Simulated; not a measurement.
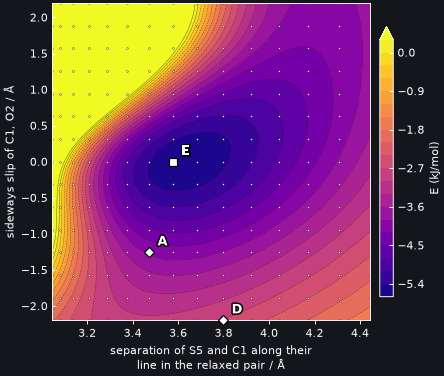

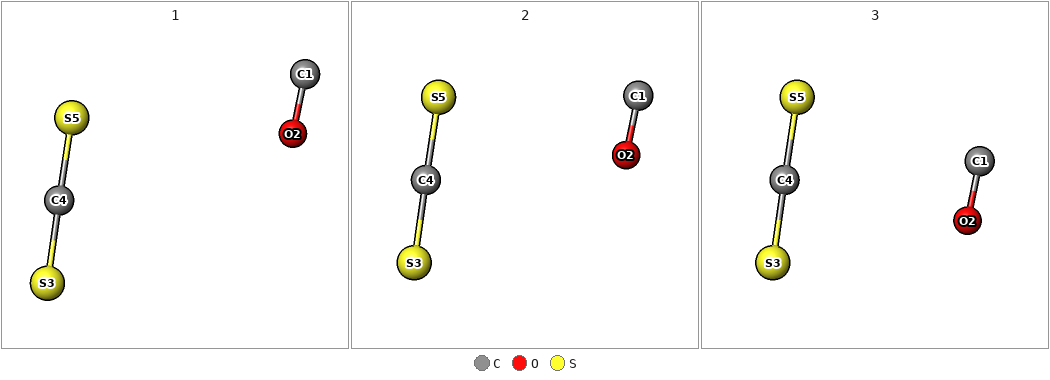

The pair CO···CS₂. Coordinates scanned: (1) separation of S5 and C1 along their line in the relaxed pair; (2) sideways slip of C1, O2. Nothing is relaxed (both partners rigid). Grid: 15 × 15 points. Points are written as (first, second). Energies: kJ/mol, counted from the two partners far apart, frozen as in the relaxed pair, each in its own basis (no counterpoise correction). These are results of an electronic-structure code, RKS PBE0-D4/def2-SVPD, not measurements.

Drawn: filled contours, dots at the grid points, one colour for all values above the top of the scale, lettered points. Between grid points the surface is interpolated. The numbered pictures are the structures at these points, in random order.

Question: Which structure belongs to which point?

Answer: A is structure 2: (3.473 Å, −1.257 Å), −3.9 kJ/mol; D is structure 1: (3.799 Å, −2.200 Å), −2.7 kJ/mol; E is structure 3: (3.576 Å, 0.000 Å), −5.6 kJ/mol.

A run of the calculation behind this (5 atoms in its input) took 22 min (wall time) on one thread of Intel Xeon Platinum 8375C (Ice Lake). Launch command: `dft run input.yaml --threads 1 --pin off --max-ram 2560MiB --backend cpu --events-out ev --progress --plain --runs-dir out`. The host was shared, and the program was a development build.
